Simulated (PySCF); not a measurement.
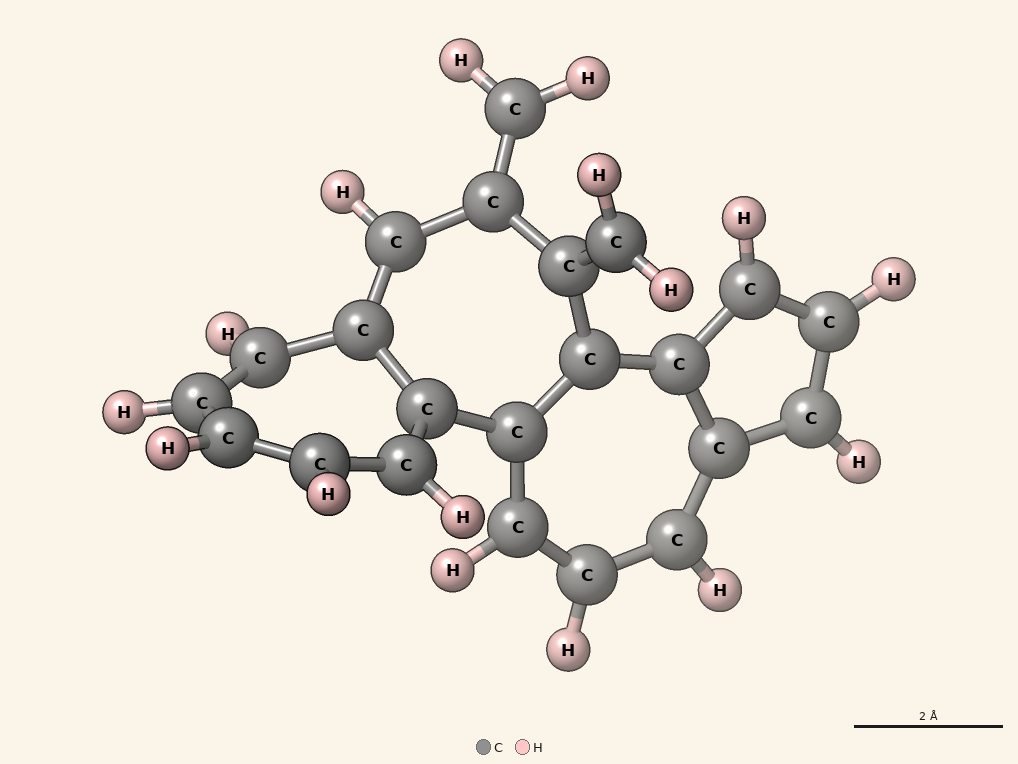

Atoms fade into the background with distance from the viewer. The geometry was computed by an optimisation with GFN2-xTB. No frequency run is at hand to confirm it as a minimum. Masses are those of the most abundant isotopes; constants are for the rigid equilibrium geometry.

Classify the rotor and give the rotational constants (GHz).

An asymmetric top (C1): A = 0.543, B = 0.231, C = 0.186 GHz. Ray's parameter κ is −0.75, nearer the prolate limit.

Cost: the calculation behind this (38 atoms in its input) took 4.9 min of wall time on one thread of Arm Neoverse V1, with a peak memory of 0.72 GiB. The host was shared with other jobs, which can slow a run.
